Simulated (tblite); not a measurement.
**Frequency calculation, with input and output: C₆H₉FOSi**

- system: C₆H₉FOSi, SMILES C#C[C@@H]1COC[C@@H](F)[SiH2]1
- method: GFN2-xTB harmonic vibrations, gas phase (tblite 0.8.0)

It belongs to a series of runs on one base structure; here: constitutional isomer.

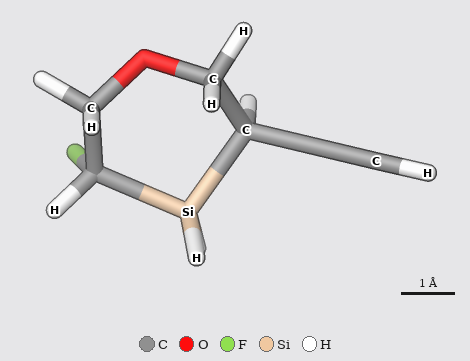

**Figure 1.** The structure (stick view, seen at a tilt). Bond lengths as drawn: C–C 1.20 to 1.54 Å, C–F 1.39 Å, C–H 1.05 to 1.10 Å, C–O 1.40 to 1.41 Å, C–Si 1.91 to 1.92 Å and H–Si 1.46 to 1.47 Å.

### Results in brief

| quantity | value |
| --- | --- |
| outcome | converged |
| total energy | −758.6874 eV |
| zero-point energy | 82.0760 kcal/mol |
| hardware | 1 CPU thread, shared host |
| wall time | 2.3 s |
| peak memory | 0.18 GiB |

### The input
```
{"job": {"kind": "ir", "xc": "GFN2-xTB", "basis": "xTB"}, "charge": 0, "multiplicity": 1}
C      3.343741    -0.809192     0.771091
C      2.211460    -0.793541     0.381928
C      0.849232    -0.741594    -0.089665
C      0.683783     0.371297    -1.143976
O     -0.608697     0.413232    -1.694995
C     -1.595121     0.982958    -0.874331
C     -1.960640     0.161310     0.361388
F     -2.693300    -0.953216    -0.032066
Si    -0.406702    -0.440187     1.321526
H      4.337574    -0.840527     1.104919
H      0.618680    -1.694047    -0.581301
H      0.946917     1.346304    -0.704570
H      1.351475     0.182837    -1.990291
H     -2.472322     1.085770    -1.519843
H     -1.278228     1.981276    -0.532251
H     -2.646813     0.750312     0.979663
H     -0.731312    -1.660560     2.052675
H      0.041513     0.663887     2.178441
```

The first line tells a small driver script what to run in tblite; the rest is the geometry in Å.

Command:
```bash
OMP_NUM_THREADS=1 python <driver script> task.json out
```

### What the program printed
```
mode    cm-1     km/mol
  1      50.2      2.29
  2     106.7      1.33
  3     117.6      0.12
  4     188.9      1.96
  5     219.1      1.34
  6     272.8      4.32
  7     301.4     13.95
  8     359.5     13.17
  9     374.6      0.42
 10     410.8      0.85
 11     473.1      4.65
 12     508.1     86.51
 13     562.7     12.22
 14     613.4      9.74
 15     615.4     50.30
 16     639.5     48.37
 17     660.3     24.55
 18     702.9     65.88
 19     742.0    202.61
 20     746.9    136.63
 21     887.9     27.21
 22     917.7     31.27
 23     971.8     23.59
 24    1022.7     26.80
 25    1034.3     32.32
 26    1056.8     37.46
 27    1067.9      3.32
 28    1110.3     66.55
 29    1165.1     40.39
 30    1188.8     14.91
 31    1212.3     14.15
 32    1250.5      6.48
 33    1289.0     13.57
 34    1289.9     10.64
 35    1331.1     12.51
 36    1338.6     21.51
 37    1439.2      3.55
 38    1469.1      1.53
 39    2246.2    278.61
 40    2284.8     38.69
 41    2317.1    297.23
 42    2854.0     28.39
 43    2855.2     84.03
 44    2914.4     24.07
 45    2917.1     55.87
 46    2952.5     30.82
 47    2966.5     23.95
 48    3396.5      6.94
```

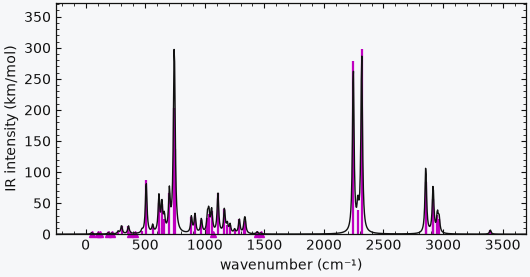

**Figure 2.** Harmonic infrared spectrum, unscaled: sticks (degenerate modes added up, dark ones marked on the axis) with a Lorentzian envelope of 16 cm⁻¹ full width, scaled to the tallest stick. 48 modes from 50 to 3396 cm⁻¹, none imaginary. The strongest line is at 2317 cm⁻¹ (297 km/mol).

Hardware: one thread of Intel Xeon at 2.5 GHz. The machine was shared with other jobs.
